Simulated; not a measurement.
TaHBrCl5: molecular dynamics (part 1 of 3)

The run: molecular dynamics of TaHBrCl5. Method and program: RHF/def2-SVP.

It belongs to a series of runs on one base structure; here: dynamics from the highest image of the converged band. Figures and captions count atoms from 1; the log counts them from 0 in places.

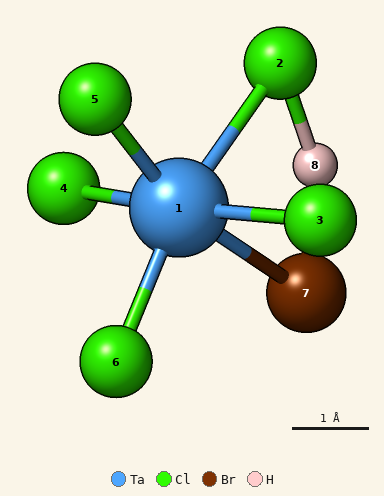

Figure 1. The structure as given in the input (ball-and-stick view, seen at a tilt; atoms are numbered from 1 in the order of the input). Sticks mark near contacts.

The input:
```yaml
crystal:
  periodic: [false, false, false]
  atoms:
    - { symbol: Ta, position_ang: [-0.095888, -0.249791, 0.176979] }
    - { symbol: Cl, position_ang: [2.419935, 0.447566, 0.386792] }
    - { symbol: Cl, position_ang: [-0.172996, 0.087113, 2.484134] }
    - { symbol: Cl, position_ang: [0.444308, -0.769565, -2.031678] }
    - { symbol: Cl, position_ang: [-0.801435, 1.85989, -0.32074] }
    - { symbol: Cl, position_ang: [-2.043644, -1.441081, 0.138801] }
    - { symbol: Br, position_ang: [1.459812, -2.521766, 0.818519] }
    - { symbol: H, position_ang: [2.375709, -1.107567, 0.672293] }
basis:
  gaussian: { orbitals: def2-SVP }
hamiltonian:
  xc: hf
md:
  timestep: 0.5
  n_steps: 200
  ensemble: nve
  temperature: 300.0
  initial_velocities: maxwell_boltzmann
  seed: 3622
```

Machine: 4 threads of Arm Neoverse V2, 24 GiB of memory available, shared host.

Launched with:
```bash
dft run input.yaml --threads 4 --pin off --max-ram 5120MiB --backend cpu --events-out ev --progress --plain --runs-dir out
```

Output:
```
Engine: dft, aarch64-unknown-linux-gnu
Functional definition: HF
  exchange = exact_x
  correlation = 0
1596 factors; integrals over basis functions are off by at most 3.6e-4 eV
mean field evaluation 1: about -134039.0166 eV, gradient 4.8e1 eV
mean field evaluation 2: about -134039.2386 eV, gradient 4.8e1 eV
mean field evaluation 4: about -134045.7410 eV, gradient 2.7e0 eV
mean field evaluation 8: about -134045.7953 eV, gradient 3.6e-1 eV
mean field -134045.79654141 eV, -4926.0921633926 hartree, gradient 1.9e-5 eV, S^2 0.000000; 0 other end points of the search recorded, 0 dependent functions left out
the calculation of the forces begins
reference -134045.79654141 eV, -4926.0921633926 hartree; 67, 67 occupied and 92, 92 virtual orbitals, 1596 factors
md step     0: t =     0.00 fs  T =   300.0 K  F+E_penalty+E_count = -134045.79654141 eV  E_kin = 0.232668 eV  conserved = -134045.56387341 eV  (39 SCF iters)
these checks for a lower state are left out or cut short: starts, cluster_reference, orbital_swaps, neighbouring_geometries, increment
1596 factors; integrals over basis functions are off by at most 3.3e-4 eV
mean field evaluation 16: about -134045.4622 eV, gradient 1.1e-2 eV
mean field -134045.79642629 eV, -4926.0921591621 hartree, gradient 1.6e-5 eV, S^2 0.000000; 0 other end points of the search recorded, 0 dependent functions left out
the calculation of the forces begins
reference -134045.79642629 eV, -4926.0921591621 hartree; 67, 67 occupied and 92, 92 virtual orbitals, 1596 factors
md step     1: t =     0.50 fs  T =   299.9 K  F+E_penalty+E_count = -134045.79642629 eV  E_kin = 0.232560 eV  conserved = -134045.56386676 eV  (41 SCF iters)
[... from here on the SCF iterations and repeated set-up lines of each step are left out, up to the last step ...]
md step     2: t =     1.00 fs  T =   300.0 K  F+E_penalty+E_count = -134045.79649989 eV  E_kin = 0.232643 eV  conserved = -134045.56385671 eV  (41 SCF iters)
md step     3: t =     1.50 fs  T =   300.5 K  F+E_penalty+E_count = -134045.79690861 eV  E_kin = 0.233065 eV  conserved = -134045.56384314 eV  (41 SCF iters)
md step     4: t =     2.00 fs  T =   301.8 K  F+E_penalty+E_count = -134045.79785867 eV  E_kin = 0.234032 eV  conserved = -134045.56382618 eV  (41 SCF iters)
md step     5: t =     2.50 fs  T =   304.0 K  F+E_penalty+E_count = -134045.79961532 eV  E_kin = 0.235809 eV  conserved = -134045.56380634 eV  (41 SCF iters)
md step     6: t =     3.00 fs  T =   307.8 K  F+E_penalty+E_count = -134045.80249646 eV  E_kin = 0.238712 eV  conserved = -134045.56378457 eV  (41 SCF iters)
md step     7: t =     3.50 fs  T =   313.4 K  F+E_penalty+E_count = -134045.80685856 eV  E_kin = 0.243096 eV  conserved = -134045.56376294 eV  (41 SCF iters)
md step     8: t =     4.00 fs  T =   321.5 K  F+E_penalty+E_count = -134045.81306849 eV  E_kin = 0.249324 eV  conserved = -134045.56374471 eV  (41 SCF iters)
md step     9: t =     4.50 fs  T =   332.3 K  F+E_penalty+E_count = -134045.82145604 eV  E_kin = 0.257721 eV  conserved = -134045.56373534 eV  (41 SCF iters)
md step    10: t =     5.00 fs  T =   346.2 K  F+E_penalty+E_count = -134045.83223748 eV  E_kin = 0.268495 eV  conserved = -134045.56374221 eV  (41 SCF iters)
md step    11: t =     5.50 fs  T =   363.1 K  F+E_penalty+E_count = -134045.84540773 eV  E_kin = 0.281632 eV  conserved = -134045.56377605 eV  (41 SCF iters)
md step    12: t =     6.00 fs  T =   382.6 K  F+E_penalty+E_count = -134045.86059647 eV  E_kin = 0.296749 eV  conserved = -134045.56384796 eV  (41 SCF iters)
md step    13: t =     6.50 fs  T =   403.5 K  F+E_penalty+E_count = -134045.87691280 eV  E_kin = 0.312945 eV  conserved = -134045.56396764 eV  (41 SCF iters)
md step    14: t =     7.00 fs  T =   423.8 K  F+E_penalty+E_count = -134045.89282195 eV  E_kin = 0.328686 eV  conserved = -134045.56413617 eV  (41 SCF iters)
md step    15: t =     7.50 fs  T =   440.7 K  F+E_penalty+E_count = -134045.90614917 eV  E_kin = 0.341811 eV  conserved = -134045.56433826 eV  (41 SCF iters)
md step    16: t =     8.00 fs  T =   451.0 K  F+E_penalty+E_count = -134045.91433461 eV  E_kin = 0.349802 eV  conserved = -134045.56453271 eV  (41 SCF iters)
md step    17: t =     8.50 fs  T =   451.8 K  F+E_penalty+E_count = -134045.91506073 eV  E_kin = 0.350409 eV  conserved = -134045.56465183 eV  (41 SCF iters)
md step    18: t =     9.00 fs  T =   441.8 K  F+E_penalty+E_count = -134045.90724854 eV  E_kin = 0.342632 eV  conserved = -134045.56461674 eV  (40 SCF iters)
md step    19: t =     9.50 fs  T =   422.6 K  F+E_penalty+E_count = -134045.89216419 eV  E_kin = 0.327785 eV  conserved = -134045.56437956 eV  (40 SCF iters)
md step    20: t =    10.00 fs  T =   399.8 K  F+E_penalty+E_count = -134045.87402833 eV  E_kin = 0.310055 eV  conserved = -134045.56397349 eV  (41 SCF iters)
md step    21: t =    10.50 fs  T =   381.5 K  F+E_penalty+E_count = -134045.85939936 eV  E_kin = 0.295860 eV  conserved = -134045.56353896 eV  (40 SCF iters)
md step    22: t =    11.00 fs  T =   376.2 K  F+E_penalty+E_count = -134045.85502129 eV  E_kin = 0.291744 eV  conserved = -134045.56327772 eV  (41 SCF iters)
md step    23: t =    11.50 fs  T =   388.8 K  F+E_penalty+E_count = -134045.86485644 eV  E_kin = 0.301518 eV  conserved = -134045.56333875 eV  (40 SCF iters)
md step    24: t =    12.00 fs  T =   418.1 K  F+E_penalty+E_count = -134045.88794055 eV  E_kin = 0.324223 eV  conserved = -134045.56371722 eV  (40 SCF iters)
md step    25: t =    12.50 fs  T =   456.7 K  F+E_penalty+E_count = -134045.91848609 eV  E_kin = 0.354231 eV  conserved = -134045.56425555 eV  (40 SCF iters)
md step    26: t =    13.00 fs  T =   494.5 K  F+E_penalty+E_count = -134045.94822626 eV  E_kin = 0.383484 eV  conserved = -134045.56474196 eV  (41 SCF iters)
md step    27: t =    13.50 fs  T =   521.6 K  F+E_penalty+E_count = -134045.96957652 eV  E_kin = 0.404551 eV  conserved = -134045.56502527 eV  (41 SCF iters)
md step    28: t =    14.00 fs  T =   532.4 K  F+E_penalty+E_count = -134045.97796230 eV  E_kin = 0.412900 eV  conserved = -134045.56506270 eV  (41 SCF iters)
md step    29: t =    14.50 fs  T =   525.6 K  F+E_penalty+E_count = -134045.97256582 eV  E_kin = 0.407668 eV  conserved = -134045.56489751 eV  (41 SCF iters)
md step    30: t =    15.00 fs  T =   504.3 K  F+E_penalty+E_count = -134045.95575450 eV  E_kin = 0.391144 eV  conserved = -134045.56461089 eV  (41 SCF iters)
md step    31: t =    15.50 fs  T =   474.0 K  F+E_penalty+E_count = -134045.93188621 eV  E_kin = 0.367605 eV  conserved = -134045.56428164 eV  (41 SCF iters)
md step    32: t =    16.00 fs  T =   441.1 K  F+E_penalty+E_count = -134045.90608856 eV  E_kin = 0.342119 eV  conserved = -134045.56396916 eV  (41 SCF iters)
md step    33: t =    16.50 fs  T =   412.1 K  F+E_penalty+E_count = -134045.88330157 eV  E_kin = 0.319589 eV  conserved = -134045.56371217 eV  (41 SCF iters)
md step    34: t =    17.00 fs  T =   392.1 K  F+E_penalty+E_count = -134045.86763066 eV  E_kin = 0.304097 eV  conserved = -134045.56353378 eV  (41 SCF iters)
md step    35: t =    17.50 fs  T =   384.9 K  F+E_penalty+E_count = -134045.86194084 eV  E_kin = 0.298492 eV  conserved = -134045.56344933 eV  (41 SCF iters)
md step    36: t =    18.00 fs  T =   392.1 K  F+E_penalty+E_count = -134045.86759406 eV  E_kin = 0.304124 eV  conserved = -134045.56346963 eV  (40 SCF iters)
md step    37: t =    18.50 fs  T =   413.5 K  F+E_penalty+E_count = -134045.88426890 eV  E_kin = 0.320666 eV  conserved = -134045.56360250 eV  (40 SCF iters)
md step    38: t =    19.00 fs  T =   446.1 K  F+E_penalty+E_count = -134045.90984866 eV  E_kin = 0.345998 eV  conserved = -134045.56385055 eV  (41 SCF iters)
md step    39: t =    19.50 fs  T =   485.1 K  F+E_penalty+E_count = -134045.94042570 eV  E_kin = 0.376224 eV  conserved = -134045.56420177 eV  (41 SCF iters)
md step    40: t =    20.00 fs  T =   523.4 K  F+E_penalty+E_count = -134045.97054823 eV  E_kin = 0.405930 eV  conserved = -134045.56461801 eV  (40 SCF iters)
md step    41: t =    20.50 fs  T =   553.0 K  F+E_penalty+E_count = -134045.99388698 eV  E_kin = 0.428865 eV  conserved = -134045.56502195 eV  (40 SCF iters)
md step    42: t =    21.00 fs  T =   566.3 K  F+E_penalty+E_count = -134046.00449856 eV  E_kin = 0.439205 eV  conserved = -134045.56529314 eV  (39 SCF iters)
md step    43: t =    21.50 fs  T =   558.8 K  F+E_penalty+E_count = -134045.99869813 eV  E_kin = 0.433407 eV  conserved = -134045.56529138 eV  (40 SCF iters)
md step    44: t =    22.00 fs  T =   531.5 K  F+E_penalty+E_count = -134045.97713313 eV  E_kin = 0.412210 eV  conserved = -134045.56492338 eV  (40 SCF iters)
md step    45: t =    22.50 fs  T =   492.3 K  F+E_penalty+E_count = -134045.94603479 eV  E_kin = 0.381797 eV  conserved = -134045.56423788 eV  (40 SCF iters)
md step    46: t =    23.00 fs  T =   454.9 K  F+E_penalty+E_count = -134045.91627951 eV  E_kin = 0.352801 eV  conserved = -134045.56347844 eV  (40 SCF iters)
md step    47: t =    23.50 fs  T =   434.0 K  F+E_penalty+E_count = -134045.89963583 eV  E_kin = 0.336600 eV  conserved = -134045.56303570 eV  (41 SCF iters)
md step    48: t =    24.00 fs  T =   438.7 K  F+E_penalty+E_count = -134045.90331149 eV  E_kin = 0.340218 eV  conserved = -134045.56309338 eV  (41 SCF iters)
md step    49: t =    24.50 fs  T =   467.8 K  F+E_penalty+E_count = -134045.92647124 eV  E_kin = 0.362818 eV  conserved = -134045.56365340 eV  (41 SCF iters)
md step    50: t =    25.00 fs  T =   510.9 K  F+E_penalty+E_count = -134045.96061465 eV  E_kin = 0.396206 eV  conserved = -134045.56440860 eV  (41 SCF iters)
md step    51: t =    25.50 fs  T =   553.1 K  F+E_penalty+E_count = -134045.99399434 eV  E_kin = 0.428974 eV  conserved = -134045.56502004 eV  (40 SCF iters)
md step    52: t =    26.00 fs  T =   582.1 K  F+E_penalty+E_count = -134046.01676370 eV  E_kin = 0.451473 eV  conserved = -134045.56529085 eV  (40 SCF iters)
md step    53: t =    26.50 fs  T =   591.7 K  F+E_penalty+E_count = -134046.02411722 eV  E_kin = 0.458904 eV  conserved = -134045.56521361 eV  (41 SCF iters)
md step    54: t =    27.00 fs  T =   582.5 K  F+E_penalty+E_count = -134046.01662477 eV  E_kin = 0.451727 eV  conserved = -134045.56489748 eV  (40 SCF iters)
md step    55: t =    27.50 fs  T =   559.9 K  F+E_penalty+E_count = -134045.99871279 eV  E_kin = 0.434233 eV  conserved = -134045.56447970 eV  (41 SCF iters)
md step    56: t =    28.00 fs  T =   531.9 K  F+E_penalty+E_count = -134045.97661142 eV  E_kin = 0.412542 eV  conserved = -134045.56406922 eV  (41 SCF iters)
md step    57: t =    28.50 fs  T =   506.6 K  F+E_penalty+E_count = -134045.95662935 eV  E_kin = 0.392895 eV  conserved = -134045.56373392 eV  (41 SCF iters)
md step    58: t =    29.00 fs  T =   490.6 K  F+E_penalty+E_count = -134045.94402185 eV  E_kin = 0.380514 eV  conserved = -134045.56350782 eV  (41 SCF iters)
md step    59: t =    29.50 fs  T =   488.6 K  F+E_penalty+E_count = -134045.94237885 eV  E_kin = 0.378974 eV  conserved = -134045.56340473 eV  (40 SCF iters)
md step    60: t =    30.00 fs  T =   502.8 K  F+E_penalty+E_count = -134045.95334882 eV  E_kin = 0.389920 eV  conserved = -134045.56342902 eV  (41 SCF iters)
md step    61: t =    30.50 fs  T =   532.5 K  F+E_penalty+E_count = -134045.97654240 eV  E_kin = 0.412962 eV  conserved = -134045.56358055 eV  (41 SCF iters)
md step    62: t =    31.00 fs  T =   574.7 K  F+E_penalty+E_count = -134046.00954020 eV  E_kin = 0.445686 eV  conserved = -134045.56385424 eV  (41 SCF iters)
md step    63: t =    31.50 fs  T =   623.8 K  F+E_penalty+E_count = -134046.04801972 eV  E_kin = 0.483788 eV  conserved = -134045.56423168 eV  (41 SCF iters)
md step    64: t =    32.00 fs  T =   672.3 K  F+E_penalty+E_count = -134046.08611537 eV  E_kin = 0.521446 eV  conserved = -134045.56466954 eV  (40 SCF iters)
md step    65: t =    32.50 fs  T =   711.9 K  F+E_penalty+E_count = -134046.11715929 eV  E_kin = 0.552106 eV  conserved = -134045.56505358 eV  (40 SCF iters)
md step    66: t =    33.00 fs  T =   734.8 K  F+E_penalty+E_count = -134046.13517429 eV  E_kin = 0.569854 eV  conserved = -134045.56532044 eV  (40 SCF iters)
md step    67: t =    33.50 fs  T =   736.7 K  F+E_penalty+E_count = -134046.13665194 eV  E_kin = 0.571357 eV  conserved = -134045.56529533 eV  (40 SCF iters)
md step    68: t =    34.00 fs  T =   719.4 K  F+E_penalty+E_count = -134046.12279157 eV  E_kin = 0.557902 eV  conserved = -134045.56488940 eV  (40 SCF iters)
md step    69: t =    34.50 fs  T =   691.7 K  F+E_penalty+E_count = -134046.10062228 eV  E_kin = 0.536455 eV  conserved = -134045.56416743 eV  (40 SCF iters)
md step    70: t =    35.00 fs  T =   668.4 K  F+E_penalty+E_count = -134046.08177279 eV  E_kin = 0.518374 eV  conserved = -134045.56339927 eV  (41 SCF iters)
md step    71: t =    35.50 fs  T =   664.4 K  F+E_penalty+E_count = -134046.07826023 eV  E_kin = 0.515303 eV  conserved = -134045.56295765 eV  (41 SCF iters)
md step    72: t =    36.00 fs  T =   688.3 K  F+E_penalty+E_count = -134046.09688883 eV  E_kin = 0.533801 eV  conserved = -134045.56308762 eV  (41 SCF iters)
md step    73: t =    36.50 fs  T =   737.5 K  F+E_penalty+E_count = -134046.13565736 eV  E_kin = 0.571938 eV  conserved = -134045.56371934 eV  (41 SCF iters)
md step    74: t =    37.00 fs  T =   799.7 K  F+E_penalty+E_count = -134046.18477509 eV  E_kin = 0.620249 eV  conserved = -134045.56452604 eV  (41 SCF iters)
md step    75: t =    37.50 fs  T =   859.2 K  F+E_penalty+E_count = -134046.23152191 eV  E_kin = 0.666370 eV  conserved = -134045.56515155 eV  (41 SCF iters)
md step    76: t =    38.00 fs  T =   902.9 K  F+E_penalty+E_count = -134046.26564728 eV  E_kin = 0.700240 eV  conserved = -134045.56540764 eV  (41 SCF iters)
md step    77: t =    38.50 fs  T =   924.6 K  F+E_penalty+E_count = -134046.28241410 eV  E_kin = 0.717110 eV  conserved = -134045.56530387 eV  (40 SCF iters)
md step    78: t =    39.00 fs  T =   925.4 K  F+E_penalty+E_count = -134046.28269693 eV  E_kin = 0.717734 eV  conserved = -134045.56496247 eV  (41 SCF iters)
md step    79: t =    39.50 fs  T =   911.3 K  F+E_penalty+E_count = -134046.27125928 eV  E_kin = 0.706733 eV  conserved = -134045.56452654 eV  (41 SCF iters)
md step    80: t =    40.00 fs  T =   890.3 K  F+E_penalty+E_count = -134046.25459417 eV  E_kin = 0.690488 eV  conserved = -134045.56410571 eV  (41 SCF iters)
md step    81: t =    40.50 fs  T =   870.9 K  F+E_penalty+E_count = -134046.23917347 eV  E_kin = 0.675408 eV  conserved = -134045.56376590 eV  (41 SCF iters)
md step    82: t =    41.00 fs  T =   859.8 K  F+E_penalty+E_count = -134046.23033303 eV  E_kin = 0.666795 eV  conserved = -134045.56353851 eV  (41 SCF iters)
md step    83: t =    41.50 fs  T =   861.6 K  F+E_penalty+E_count = -134046.23169161 eV  E_kin = 0.668256 eV  conserved = -134045.56343571 eV  (41 SCF iters)
md step    84: t =    42.00 fs  T =   878.6 K  F+E_penalty+E_count = -134046.24490143 eV  E_kin = 0.681441 eV  conserved = -134045.56345997 eV  (41 SCF iters)
md step    85: t =    42.50 fs  T =   910.3 K  F+E_penalty+E_count = -134046.26957530 eV  E_kin = 0.705965 eV  conserved = -134045.56361011 eV  (41 SCF iters)
md step    86: t =    43.00 fs  T =   953.4 K  F+E_penalty+E_count = -134046.30331019 eV  E_kin = 0.739430 eV  conserved = -134045.56387989 eV  (40 SCF iters)
md step    87: t =    43.50 fs  T =  1002.6 K  F+E_penalty+E_count = -134046.34182484 eV  E_kin = 0.777575 eV  conserved = -134045.56425001 eV  (41 SCF iters)
md step    88: t =    44.00 fs  T =  1050.4 K  F+E_penalty+E_count = -134046.37932200 eV  E_kin = 0.814644 eV  conserved = -134045.56467826 eV  (40 SCF iters)
md step    89: t =    44.50 fs  T =  1088.4 K  F+E_penalty+E_count = -134046.40924114 eV  E_kin = 0.844158 eV  conserved = -134045.56508340 eV  (40 SCF iters)
md step    90: t =    45.00 fs  T =  1109.2 K  F+E_penalty+E_count = -134046.42558223 eV  E_kin = 0.860238 eV  conserved = -134045.56534399 eV  (40 SCF iters)
md step    91: t =    45.50 fs  T =  1108.2 K  F+E_penalty+E_count = -134046.42479253 eV  E_kin = 0.859468 eV  conserved = -134045.56532403 eV  (40 SCF iters)
md step    92: t =    46.00 fs  T =  1086.8 K  F+E_penalty+E_count = -134046.40778136 eV  E_kin = 0.842843 eV  conserved = -134045.56493880 eV  (40 SCF iters)
md step    93: t =    46.50 fs  T =  1053.1 K  F+E_penalty+E_count = -134046.38102822 eV  E_kin = 0.816778 eV  conserved = -134045.56424992 eV  (40 SCF iters)
md step    94: t =    47.00 fs  T =  1021.1 K  F+E_penalty+E_count = -134046.35543487 eV  E_kin = 0.791931 eV  conserved = -134045.56350423 eV  (40 SCF iters)
md step    95: t =    47.50 fs  T =  1004.9 K  F+E_penalty+E_count = -134046.34241581 eV  E_kin = 0.779345 eV  conserved = -134045.56307131 eV  (40 SCF iters)
md step    96: t =    48.00 fs  T =  1012.7 K  F+E_penalty+E_count = -134046.34857445 eV  E_kin = 0.785397 eV  conserved = -134045.56317729 eV  (40 SCF iters)
md step    97: t =    48.50 fs  T =  1042.5 K  F+E_penalty+E_count = -134046.37230209 eV  E_kin = 0.808539 eV  conserved = -134045.56376357 eV  (40 SCF iters)
md step    98: t =    49.00 fs  T =  1083.2 K  F+E_penalty+E_count = -134046.40462321 eV  E_kin = 0.840098 eV  conserved = -134045.56452496 eV  (39 SCF iters)
md step    99: t =    49.50 fs  T =  1119.9 K  F+E_penalty+E_count = -134046.43370319 eV  E_kin = 0.868581 eV  conserved = -134045.56512209 eV  (40 SCF iters)
md step   100: t =    50.00 fs  T =  1140.6 K  F+E_penalty+E_count = -134046.44995061 eV  E_kin = 0.884581 eV  conserved = -134045.56536998 eV  (39 SCF iters)
md step   101: t =    50.50 fs  T =  1139.4 K  F+E_penalty+E_count = -134046.44896580 eV  E_kin = 0.883695 eV  conserved = -134045.56527119 eV  (40 SCF iters)
md step   102: t =    51.00 fs  T =  1117.6 K  F+E_penalty+E_count = -134046.43171014 eV  E_kin = 0.866770 eV  conserved = -134045.56494053 eV  (41 SCF iters)
md step   103: t =    51.50 fs  T =  1081.0 K  F+E_penalty+E_count = -134046.40290236 eV  E_kin = 0.838388 eV  conserved = -134045.56451457 eV  (39 SCF iters)
md step   104: t =    52.00 fs  T =  1037.8 K  F+E_penalty+E_count = -134046.36895971 eV  E_kin = 0.804860 eV  conserved = -134045.56410005 eV  (40 SCF iters)
md step   105: t =    52.50 fs  T =   996.1 K  F+E_penalty+E_count = -134046.33630061 eV  E_kin = 0.772538 eV  conserved = -134045.56376261 eV  (40 SCF iters)
md step   106: t =    53.00 fs  T =   962.8 K  F+E_penalty+E_count = -134046.31024761 eV  E_kin = 0.746713 eV  conserved = -134045.56353422 eV  (41 SCF iters)
```
